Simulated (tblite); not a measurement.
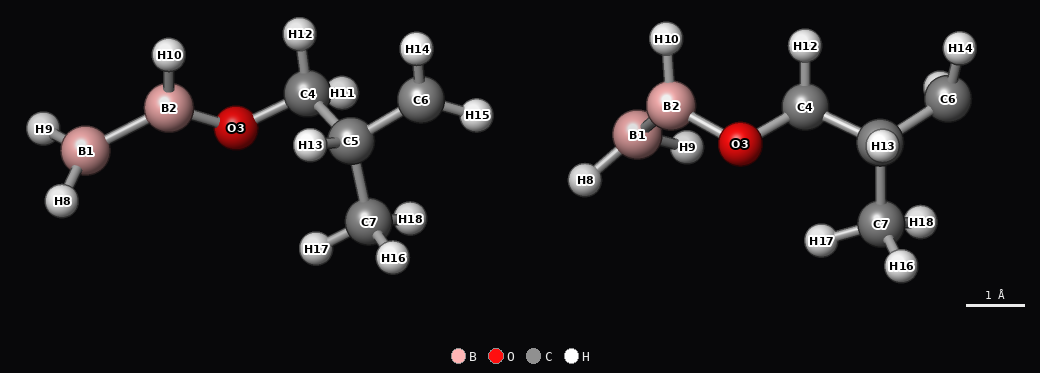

Two geometries of C₄H₁₁B₂O (multiplicity 2), drawn at one scale. One is the start of a relaxation, the other its converged end. Style: ball-and-stick. Shown at a tilt.

Computed with GFN2-xTB geometry optimisation, gas phase in tblite 0.8.0. 

Q: Which one is relaxed?

A: The left one is the relaxed one. H9 moves most after the best rigid fit: 2.24 Å. By element the largest moves are H 2.24 Å, O 1.69 Å, C 0.93 Å, B 0.86 Å. Some distances before and after: B2–O3 1.467 → 1.337 Å, C5–C6 1.522 → 1.469 Å, C4–C5 1.514 → 1.560 Å, C7–H17 1.127 → 1.087 Å. Among the angles between lasting bonds that change: B2–O3–C4 108.4° → 124.4°, C5–C6–H14 108.6° → 120.4°, B2–B1–H9 113.7° → 122.4°. Among other motions, groups turn about O3–C4 by about 85°, C5–C7 by about 40°. After 188 geometry steps the energy has fallen by 1.923 eV. The run took 1.6 s on 1 thread of Intel(R) Xeon(R) Platinum 8259CL CPU @ 2.50GHz (shared host).
